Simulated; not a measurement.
**Molecular dynamics, with input and output: BH₂OF (part 1 of 4)**

The run: molecular dynamics of BH₂OF. Method and program: RHF/def2-SVP.

It belongs to a series of runs on one base structure; here: dynamics from the highest image of the converged band.

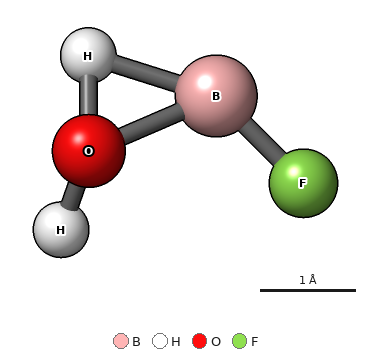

Figure 1. The structure as given in the input (ball-and-stick view, seen on its broad side).

The input
```yaml
crystal:
  periodic: [false, false, false]
  atoms:
    - { symbol: B, position_ang: [-0.147921, 0.131992, 0.29968] }
    - { symbol: H, position_ang: [0.87364, -0.104957, 1.25136] }
    - { symbol: O, position_ang: [1.362352, -0.066339, 0.213405] }
    - { symbol: H, position_ang: [1.698559, -0.837238, -0.250248] }
    - { symbol: F, position_ang: [-0.71233, -0.075359, -0.852396] }
basis:
  gaussian: { orbitals: def2-SVP }
hamiltonian:
  xc: hf
md:
  timestep: 0.5
  n_steps: 200
  ensemble: nve
  temperature: 100.0
  initial_velocities: maxwell_boltzmann
  seed: 10758
```

Run as:
```bash
dft run input.yaml --threads 1 --pin off --max-ram 2048MiB --backend cpu --events-out ev --progress --plain --runs-dir out
```

What the program printed
```
Engine: dft, aarch64-unknown-linux-gnu
Functional definition: HF
  exchange = exact_x
  correlation = 0
559 factors; integrals over basis functions are off by at most 2.9e-4 eV
mean field evaluation 1: about -5437.7003 eV, gradient 3.1e1 eV
mean field evaluation 2: about -5437.7027 eV, gradient 3.1e1 eV
mean field evaluation 4: about -5439.6984 eV, gradient 2.5e0 eV
mean field evaluation 8: about -5439.7289 eV, gradient 4.7e-4 eV
mean field -5439.72887497 eV, -199.9063489743 hartree, gradient 2.3e-5 eV, S^2 0.000000; 0 other end points of the search recorded, 0 dependent functions left out
the calculation of the forces begins
reference -5439.72887497 eV, -199.9063489743 hartree; 12, 12 occupied and 40, 40 virtual orbitals, 559 factors
md step     0: t =     0.00 fs  T =   100.0 K  F+E_penalty+E_count = -5439.72887497 eV  E_kin = 0.038778 eV  conserved = -5439.69009697 eV  (28 SCF iters)
these checks for a lower state are left out or cut short: starts, cluster_reference, orbital_swaps, neighbouring_geometries, increment
559 factors; integrals over basis functions are off by at most 2.9e-4 eV
mean field evaluation 16: about -5439.7267 eV, gradient 6.3e-5 eV
mean field -5439.72666016 eV, -199.9062675817 hartree, gradient 6.3e-5 eV, S^2 0.000000; 0 other end points of the search recorded, 0 dependent functions left out
the calculation of the forces begins
reference -5439.72666016 eV, -199.9062675817 hartree; 12, 12 occupied and 40, 40 virtual orbitals, 559 factors
md step     1: t =     0.50 fs  T =    94.5 K  F+E_penalty+E_count = -5439.72666016 eV  E_kin = 0.036631 eV  conserved = -5439.69002892 eV  (26 SCF iters)
[... from here on the SCF iterations and repeated set-up lines of each step are left out, up to the last step ...]
md step     2: t =     1.00 fs  T =    80.2 K  F+E_penalty+E_count = -5439.72098001 eV  E_kin = 0.031096 eV  conserved = -5439.68988379 eV  (26 SCF iters)
md step     3: t =     1.50 fs  T =    62.8 K  F+E_penalty+E_count = -5439.71406597 eV  E_kin = 0.024337 eV  conserved = -5439.68972857 eV  (26 SCF iters)
md step     4: t =     2.00 fs  T =    48.3 K  F+E_penalty+E_count = -5439.70833780 eV  E_kin = 0.018715 eV  conserved = -5439.68962255 eV  (26 SCF iters)
md step     5: t =     2.50 fs  T =    40.9 K  F+E_penalty+E_count = -5439.70546029 eV  E_kin = 0.015860 eV  conserved = -5439.68960004 eV  (26 SCF iters)
md step     6: t =     3.00 fs  T =    41.6 K  F+E_penalty+E_count = -5439.70579011 eV  E_kin = 0.016126 eV  conserved = -5439.68966362 eV  (26 SCF iters)
md step     7: t =     3.50 fs  T =    47.9 K  F+E_penalty+E_count = -5439.70833930 eV  E_kin = 0.018557 eV  conserved = -5439.68978278 eV  (26 SCF iters)
md step     8: t =     4.00 fs  T =    55.1 K  F+E_penalty+E_count = -5439.71127095 eV  E_kin = 0.021371 eV  conserved = -5439.68990014 eV  (26 SCF iters)
md step     9: t =     4.50 fs  T =    58.9 K  F+E_penalty+E_count = -5439.71280783 eV  E_kin = 0.022857 eV  conserved = -5439.68995125 eV  (26 SCF iters)
md step    10: t =     5.00 fs  T =    57.6 K  F+E_penalty+E_count = -5439.71222290 eV  E_kin = 0.022324 eV  conserved = -5439.68989887 eV  (26 SCF iters)
md step    11: t =     5.50 fs  T =    53.2 K  F+E_penalty+E_count = -5439.71037713 eV  E_kin = 0.020611 eV  conserved = -5439.68976626 eV  (26 SCF iters)
md step    12: t =     6.00 fs  T =    50.8 K  F+E_penalty+E_count = -5439.70932639 eV  E_kin = 0.019690 eV  conserved = -5439.68963648 eV  (26 SCF iters)
md step    13: t =     6.50 fs  T =    55.3 K  F+E_penalty+E_count = -5439.71105309 eV  E_kin = 0.021455 eV  conserved = -5439.68959832 eV  (26 SCF iters)
md step    14: t =     7.00 fs  T =    68.2 K  F+E_penalty+E_count = -5439.71614028 eV  E_kin = 0.026466 eV  conserved = -5439.68967472 eV  (26 SCF iters)
md step    15: t =     7.50 fs  T =    86.7 K  F+E_penalty+E_count = -5439.72343478 eV  E_kin = 0.033634 eV  conserved = -5439.68980091 eV  (26 SCF iters)
md step    16: t =     8.00 fs  T =   106.1 K  F+E_penalty+E_count = -5439.73101537 eV  E_kin = 0.041140 eV  conserved = -5439.68987512 eV  (25 SCF iters)
md step    17: t =     8.50 fs  T =   123.5 K  F+E_penalty+E_count = -5439.73773136 eV  E_kin = 0.047900 eV  conserved = -5439.68983103 eV  (25 SCF iters)
md step    18: t =     9.00 fs  T =   140.7 K  F+E_penalty+E_count = -5439.74424063 eV  E_kin = 0.054570 eV  conserved = -5439.68967108 eV  (25 SCF iters)
md step    19: t =     9.50 fs  T =   163.9 K  F+E_penalty+E_count = -5439.75301966 eV  E_kin = 0.063569 eV  conserved = -5439.68945075 eV  (25 SCF iters)
md step    20: t =    10.00 fs  T =   201.9 K  F+E_penalty+E_count = -5439.76753969 eV  E_kin = 0.078294 eV  conserved = -5439.68924554 eV  (25 SCF iters)
md step    21: t =    10.50 fs  T =   263.0 K  F+E_penalty+E_count = -5439.79110669 eV  E_kin = 0.101980 eV  conserved = -5439.68912645 eV  (29 SCF iters)
md step    22: t =    11.00 fs  T =   352.3 K  F+E_penalty+E_count = -5439.82576417 eV  E_kin = 0.136613 eV  conserved = -5439.68915093 eV  (25 SCF iters)
md step    23: t =    11.50 fs  T =   469.5 K  F+E_penalty+E_count = -5439.87143953 eV  E_kin = 0.182081 eV  conserved = -5439.68935883 eV  (24 SCF iters)
md step    24: t =    12.00 fs  T =   607.7 K  F+E_penalty+E_count = -5439.92542951 eV  E_kin = 0.235672 eV  conserved = -5439.68975734 eV  (25 SCF iters)
md step    25: t =    12.50 fs  T =   753.5 K  F+E_penalty+E_count = -5439.98246028 eV  E_kin = 0.292179 eV  conserved = -5439.69028154 eV  (24 SCF iters)
md step    26: t =    13.00 fs  T =   890.0 K  F+E_penalty+E_count = -5440.03586544 eV  E_kin = 0.345125 eV  conserved = -5439.69074036 eV  (24 SCF iters)
md step    27: t =    13.50 fs  T =  1004.9 K  F+E_penalty+E_count = -5440.08051633 eV  E_kin = 0.389690 eV  conserved = -5439.69082656 eV  (23 SCF iters)
md step    28: t =    14.00 fs  T =  1100.5 K  F+E_penalty+E_count = -5440.11709195 eV  E_kin = 0.426770 eV  conserved = -5439.69032226 eV  (23 SCF iters)
md step    29: t =    14.50 fs  T =  1199.3 K  F+E_penalty+E_count = -5440.15453721 eV  E_kin = 0.465055 eV  conserved = -5439.68948227 eV  (23 SCF iters)
md step    30: t =    15.00 fs  T =  1332.0 K  F+E_penalty+E_count = -5440.20564772 eV  E_kin = 0.516536 eV  conserved = -5439.68911170 eV  (24 SCF iters)
md step    31: t =    15.50 fs  T =  1510.5 K  F+E_penalty+E_count = -5440.27558702 eV  E_kin = 0.585744 eV  conserved = -5439.68984326 eV  (24 SCF iters)
md step    32: t =    16.00 fs  T =  1707.8 K  F+E_penalty+E_count = -5440.35358183 eV  E_kin = 0.662269 eV  conserved = -5439.69131249 eV  (24 SCF iters)
md step    33: t =    16.50 fs  T =  1872.2 K  F+E_penalty+E_count = -5440.41846541 eV  E_kin = 0.725989 eV  conserved = -5439.69247658 eV  (24 SCF iters)
md step    34: t =    17.00 fs  T =  1962.2 K  F+E_penalty+E_count = -5440.45355585 eV  E_kin = 0.760904 eV  conserved = -5439.69265147 eV  (24 SCF iters)
md step    35: t =    17.50 fs  T =  1972.4 K  F+E_penalty+E_count = -5440.45675998 eV  E_kin = 0.764839 eV  conserved = -5439.69192119 eV  (23 SCF iters)
md step    36: t =    18.00 fs  T =  1931.4 K  F+E_penalty+E_count = -5440.43973207 eV  E_kin = 0.748946 eV  conserved = -5439.69078566 eV  (22 SCF iters)
md step    37: t =    18.50 fs  T =  1884.6 K  F+E_penalty+E_count = -5440.42054621 eV  E_kin = 0.730813 eV  conserved = -5439.68973289 eV  (23 SCF iters)
md step    38: t =    19.00 fs  T =  1874.8 K  F+E_penalty+E_count = -5440.41609807 eV  E_kin = 0.727027 eV  conserved = -5439.68907078 eV  (23 SCF iters)
md step    39: t =    19.50 fs  T =  1929.2 K  F+E_penalty+E_count = -5440.43704249 eV  E_kin = 0.748100 eV  conserved = -5439.68894238 eV  (26 SCF iters)
md step    40: t =    20.00 fs  T =  2052.6 K  F+E_penalty+E_count = -5440.48533158 eV  E_kin = 0.795957 eV  conserved = -5439.68937493 eV  (25 SCF iters)
md step    41: t =    20.50 fs  T =  2226.7 K  F+E_penalty+E_count = -5440.55375946 eV  E_kin = 0.863475 eV  conserved = -5439.69028482 eV  (26 SCF iters)
md step    42: t =    21.00 fs  T =  2413.9 K  F+E_penalty+E_count = -5440.62748000 eV  E_kin = 0.936057 eV  conserved = -5439.69142274 eV  (26 SCF iters)
md step    43: t =    21.50 fs  T =  2568.3 K  F+E_penalty+E_count = -5440.68825852 eV  E_kin = 0.995950 eV  conserved = -5439.69230818 eV  (26 SCF iters)
md step    44: t =    22.00 fs  T =  2655.8 K  F+E_penalty+E_count = -5440.72216249 eV  E_kin = 1.029848 eV  conserved = -5439.69231453 eV  (26 SCF iters)
md step    45: t =    22.50 fs  T =  2676.2 K  F+E_penalty+E_count = -5440.72891162 eV  E_kin = 1.037789 eV  conserved = -5439.69112220 eV  (28 SCF iters)
md step    46: t =    23.00 fs  T =  2673.0 K  F+E_penalty+E_count = -5440.72590190 eV  E_kin = 1.036523 eV  conserved = -5439.68937859 eV  (25 SCF iters)
md step    47: t =    23.50 fs  T =  2706.4 K  F+E_penalty+E_count = -5440.73807119 eV  E_kin = 1.049504 eV  conserved = -5439.68856693 eV  (25 SCF iters)
md step    48: t =    24.00 fs  T =  2803.7 K  F+E_penalty+E_count = -5440.77673964 eV  E_kin = 1.087228 eV  conserved = -5439.68951130 eV  (25 SCF iters)
md step    49: t =    24.50 fs  T =  2931.8 K  F+E_penalty+E_count = -5440.82822169 eV  E_kin = 1.136891 eV  conserved = -5439.69133026 eV  (25 SCF iters)
md step    50: t =    25.00 fs  T =  3026.3 K  F+E_penalty+E_count = -5440.86603726 eV  E_kin = 1.173524 eV  conserved = -5439.69251301 eV  (25 SCF iters)
md step    51: t =    25.50 fs  T =  3043.1 K  F+E_penalty+E_count = -5440.87249834 eV  E_kin = 1.180068 eV  conserved = -5439.69243027 eV  (25 SCF iters)
md step    52: t =    26.00 fs  T =  2984.2 K  F+E_penalty+E_count = -5440.84864259 eV  E_kin = 1.157199 eV  conserved = -5439.69144402 eV  (25 SCF iters)
md step    53: t =    26.50 fs  T =  2886.7 K  F+E_penalty+E_count = -5440.80962487 eV  E_kin = 1.119411 eV  conserved = -5439.69021429 eV  (25 SCF iters)
md step    54: t =    27.00 fs  T =  2799.5 K  F+E_penalty+E_count = -5440.77484202 eV  E_kin = 1.085605 eV  conserved = -5439.68923747 eV  (25 SCF iters)
md step    55: t =    27.50 fs  T =  2762.3 K  F+E_penalty+E_count = -5440.75993687 eV  E_kin = 1.071164 eV  conserved = -5439.68877275 eV  (25 SCF iters)
md step    56: t =    28.00 fs  T =  2794.0 K  F+E_penalty+E_count = -5440.77235397 eV  E_kin = 1.083439 eV  conserved = -5439.68891477 eV  (25 SCF iters)
md step    57: t =    28.50 fs  T =  2888.3 K  F+E_penalty+E_count = -5440.80967081 eV  E_kin = 1.120032 eV  conserved = -5439.68963907 eV  (25 SCF iters)
md step    58: t =    29.00 fs  T =  3015.5 K  F+E_penalty+E_count = -5440.86012395 eV  E_kin = 1.169361 eV  conserved = -5439.69076312 eV  (25 SCF iters)
md step    59: t =    29.50 fs  T =  3130.7 K  F+E_penalty+E_count = -5440.90588030 eV  E_kin = 1.214029 eV  conserved = -5439.69185106 eV  (24 SCF iters)
md step    60: t =    30.00 fs  T =  3192.6 K  F+E_penalty+E_count = -5440.93023728 eV  E_kin = 1.238026 eV  conserved = -5439.69221166 eV  (24 SCF iters)
md step    61: t =    30.50 fs  T =  3189.7 K  F+E_penalty+E_count = -5440.92818401 eV  E_kin = 1.236903 eV  conserved = -5439.69128060 eV  (25 SCF iters)
md step    62: t =    31.00 fs  T =  3158.1 K  F+E_penalty+E_count = -5440.91408457 eV  E_kin = 1.224665 eV  conserved = -5439.68941913 eV  (26 SCF iters)
md step    63: t =    31.50 fs  T =  3164.6 K  F+E_penalty+E_count = -5440.91534283 eV  E_kin = 1.227180 eV  conserved = -5439.68816239 eV  (25 SCF iters)
md step    64: t =    32.00 fs  T =  3252.7 K  F+E_penalty+E_count = -5440.95012803 eV  E_kin = 1.261335 eV  conserved = -5439.68879316 eV  (26 SCF iters)
md step    65: t =    32.50 fs  T =  3400.8 K  F+E_penalty+E_count = -5441.00951706 eV  E_kin = 1.318768 eV  conserved = -5439.69074936 eV  (26 SCF iters)
md step    66: t =    33.00 fs  T =  3540.3 K  F+E_penalty+E_count = -5441.06520698 eV  E_kin = 1.372842 eV  conserved = -5439.69236468 eV  (26 SCF iters)
md step    67: t =    33.50 fs  T =  3611.4 K  F+E_penalty+E_count = -5441.09312692 eV  E_kin = 1.400438 eV  conserved = -5439.69268846 eV  (26 SCF iters)
md step    68: t =    34.00 fs  T =  3600.3 K  F+E_penalty+E_count = -5441.08803931 eV  E_kin = 1.396123 eV  conserved = -5439.69191609 eV  (28 SCF iters)
md step    69: t =    34.50 fs  T =  3535.3 K  F+E_penalty+E_count = -5441.06163192 eV  E_kin = 1.370920 eV  conserved = -5439.69071153 eV  (26 SCF iters)
md step    70: t =    35.00 fs  T =  3463.7 K  F+E_penalty+E_count = -5441.03279847 eV  E_kin = 1.343153 eV  conserved = -5439.68964543 eV  (26 SCF iters)
md step    71: t =    35.50 fs  T =  3428.6 K  F+E_penalty+E_count = -5441.01859317 eV  E_kin = 1.329540 eV  conserved = -5439.68905295 eV  (26 SCF iters)
md step    72: t =    36.00 fs  T =  3454.3 K  F+E_penalty+E_count = -5441.02860196 eV  E_kin = 1.339519 eV  conserved = -5439.68908332 eV  (26 SCF iters)
md step    73: t =    36.50 fs  T =  3539.7 K  F+E_penalty+E_count = -5441.06236866 eV  E_kin = 1.372620 eV  conserved = -5439.68974900 eV  (25 SCF iters)
md step    74: t =    37.00 fs  T =  3657.7 K  F+E_penalty+E_count = -5441.10928720 eV  E_kin = 1.418386 eV  conserved = -5439.69090105 eV  (25 SCF iters)
md step    75: t =    37.50 fs  T =  3763.0 K  F+E_penalty+E_count = -5441.15134240 eV  E_kin = 1.459204 eV  conserved = -5439.69213823 eV  (25 SCF iters)
md step    76: t =    38.00 fs  T =  3809.1 K  F+E_penalty+E_count = -5441.16987533 eV  E_kin = 1.477109 eV  conserved = -5439.69276660 eV  (26 SCF iters)
md step    77: t =    38.50 fs  T =  3776.3 K  F+E_penalty+E_count = -5441.15643414 eV  E_kin = 1.464356 eV  conserved = -5439.69207827 eV  (26 SCF iters)
md step    78: t =    39.00 fs  T =  3694.6 K  F+E_penalty+E_count = -5441.12280276 eV  E_kin = 1.432679 eV  conserved = -5439.69012328 eV  (25 SCF iters)
md step    79: t =    39.50 fs  T =  3637.7 K  F+E_penalty+E_count = -5441.09890435 eV  E_kin = 1.410617 eV  conserved = -5439.68828703 eV  (25 SCF iters)
md step    80: t =    40.00 fs  T =  3671.0 K  F+E_penalty+E_count = -5441.11181065 eV  E_kin = 1.423536 eV  conserved = -5439.68827463 eV  (26 SCF iters)
md step    81: t =    40.50 fs  T =  3794.2 K  F+E_penalty+E_count = -5441.16144577 eV  E_kin = 1.471327 eV  conserved = -5439.69011856 eV  (27 SCF iters)
md step    82: t =    41.00 fs  T =  3940.4 K  F+E_penalty+E_count = -5441.22013943 eV  E_kin = 1.527992 eV  conserved = -5439.69214774 eV  (26 SCF iters)
md step    83: t =    41.50 fs  T =  4032.0 K  F+E_penalty+E_count = -5441.25647965 eV  E_kin = 1.563539 eV  conserved = -5439.69294100 eV  (25 SCF iters)
md step    84: t =    42.00 fs  T =  4034.4 K  F+E_penalty+E_count = -5441.25684448 eV  E_kin = 1.564473 eV  conserved = -5439.69237166 eV  (26 SCF iters)
md step    85: t =    42.50 fs  T =  3964.9 K  F+E_penalty+E_count = -5441.22861842 eV  E_kin = 1.537521 eV  conserved = -5439.69109728 eV  (26 SCF iters)
md step    86: t =    43.00 fs  T =  3871.0 K  F+E_penalty+E_count = -5441.19091923 eV  E_kin = 1.501102 eV  conserved = -5439.68981745 eV  (27 SCF iters)
md step    87: t =    43.50 fs  T =  3802.9 K  F+E_penalty+E_count = -5441.16366281 eV  E_kin = 1.474678 eV  conserved = -5439.68898455 eV  (27 SCF iters)
md step    88: t =    44.00 fs  T =  3794.0 K  F+E_penalty+E_count = -5441.16003157 eV  E_kin = 1.471218 eV  conserved = -5439.68881331 eV  (27 SCF iters)
md step    89: t =    44.50 fs  T =  3851.0 K  F+E_penalty+E_count = -5441.18268528 eV  E_kin = 1.493328 eV  conserved = -5439.68935736 eV  (27 SCF iters)
md step    90: t =    45.00 fs  T =  3951.6 K  F+E_penalty+E_count = -5441.22286321 eV  E_kin = 1.532356 eV  conserved = -5439.69050740 eV  (28 SCF iters)
md step    91: t =    45.50 fs  T =  4050.1 K  F+E_penalty+E_count = -5441.26244975 eV  E_kin = 1.570554 eV  conserved = -5439.69189612 eV  (26 SCF iters)
md step    92: t =    46.00 fs  T =  4093.7 K  F+E_penalty+E_count = -5441.28027720 eV  E_kin = 1.587467 eV  conserved = -5439.69281024 eV  (26 SCF iters)
md step    93: t =    46.50 fs  T =  4051.3 K  F+E_penalty+E_count = -5441.26342872 eV  E_kin = 1.571022 eV  conserved = -5439.69240672 eV  (23 SCF iters)
md step    94: t =    47.00 fs  T =  3942.7 K  F+E_penalty+E_count = -5441.21941351 eV  E_kin = 1.528889 eV  conserved = -5439.69052403 eV  (26 SCF iters)
md step    95: t =    47.50 fs  T =  3839.0 K  F+E_penalty+E_count = -5441.17714518 eV  E_kin = 1.488676 eV  conserved = -5439.68846951 eV  (26 SCF iters)
md step    96: t =    48.00 fs  T =  3813.6 K  F+E_penalty+E_count = -5441.16698897 eV  E_kin = 1.478854 eV  conserved = -5439.68813511 eV  (26 SCF iters)
md step    97: t =    48.50 fs  T =  3878.6 K  F+E_penalty+E_count = -5441.19384185 eV  E_kin = 1.504055 eV  conserved = -5439.68978649 eV  (27 SCF iters)
md step    98: t =    49.00 fs  T =  3975.2 K  F+E_penalty+E_count = -5441.23331239 eV  E_kin = 1.541504 eV  conserved = -5439.69180825 eV  (26 SCF iters)
md step    99: t =    49.50 fs  T =  4027.6 K  F+E_penalty+E_count = -5441.25453134 eV  E_kin = 1.561810 eV  conserved = -5439.69272150 eV  (26 SCF iters)
md step   100: t =    50.00 fs  T =  3997.4 K  F+E_penalty+E_count = -5441.24243225 eV  E_kin = 1.550113 eV  conserved = -5439.69231970 eV  (27 SCF iters)
md step   101: t =    50.50 fs  T =  3896.5 K  F+E_penalty+E_count = -5441.20218205 eV  E_kin = 1.510997 eV  conserved = -5439.69118513 eV  (27 SCF iters)
md step   102: t =    51.00 fs  T =  3767.8 K  F+E_penalty+E_count = -5441.15106141 eV  E_kin = 1.461087 eV  conserved = -5439.68997405 eV  (27 SCF iters)
md step   103: t =    51.50 fs  T =  3659.5 K  F+E_penalty+E_count = -5441.10821558 eV  E_kin = 1.419081 eV  conserved = -5439.68913465 eV  (27 SCF iters)
md step   104: t =    52.00 fs  T =  3605.8 K  F+E_penalty+E_count = -5441.08721425 eV  E_kin = 1.398267 eV  conserved = -5439.68894681 eV  (27 SCF iters)
md step   105: t =    52.50 fs  T =  3616.2 K  F+E_penalty+E_count = -5441.09172755 eV  E_kin = 1.402307 eV  conserved = -5439.68942044 eV  (27 SCF iters)
md step   106: t =    53.00 fs  T =  3671.9 K  F+E_penalty+E_count = -5441.11438607 eV  E_kin = 1.423880 eV  conserved = -5439.69050558 eV  (27 SCF iters)
md step   107: t =    53.50 fs  T =  3730.1 K  F+E_penalty+E_count = -5441.13830903 eV  E_kin = 1.446451 eV  conserved = -5439.69185774 eV  (27 SCF iters)
md step   108: t =    54.00 fs  T =  3739.9 K  F+E_penalty+E_count = -5441.14304498 eV  E_kin = 1.450245 eV  conserved = -5439.69279986 eV  (28 SCF iters)
md step   109: t =    54.50 fs  T =  3669.1 K  F+E_penalty+E_count = -5441.11533153 eV  E_kin = 1.422812 eV  conserved = -5439.69251992 eV  (24 SCF iters)
md step   110: t =    55.00 fs  T =  3533.4 K  F+E_penalty+E_count = -5441.06094014 eV  E_kin = 1.370195 eV  conserved = -5439.69074493 eV  (28 SCF iters)
```

Run time: the run behind this (5 atoms in its input) took 62 s of wall time on one thread of Arm Neoverse V1, with a peak memory of 0.081 GiB. The host was shared, so the time is rough. The program was a development build.
